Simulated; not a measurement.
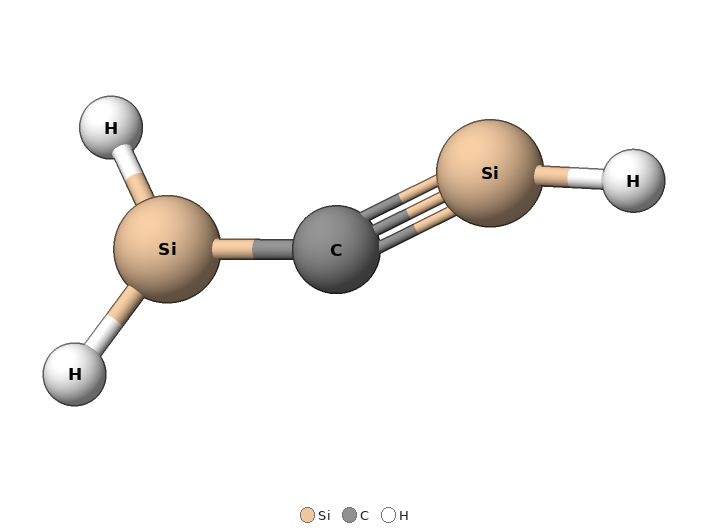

A ball-and-stick model of a molecule. Multiple sticks mark multiple bonds (one Kekulé form).

State: charge +1, singlet. The computed structure is the end point of a PBE0-D4/def2-TZVP optimisation. No frequency run is at hand to confirm it as a minimum.

**What is the molecular formula?**

CH₃Si₂⁺, 6 atoms: 1 carbon, 3 hydrogen and 2 silicon.

**What is its SMILES?**

[SiH]#C[SiH2+]

**How many bonds of each kind are drawn?**

3 Si–H, 2 C–Si.

A run of the PBE0-D4/def2-TZVP relaxation behind this (6 atoms in its input) needed 27 s of wall time on 2 threads of Arm Neoverse V2. The host was shared with other jobs. The program was a development build.
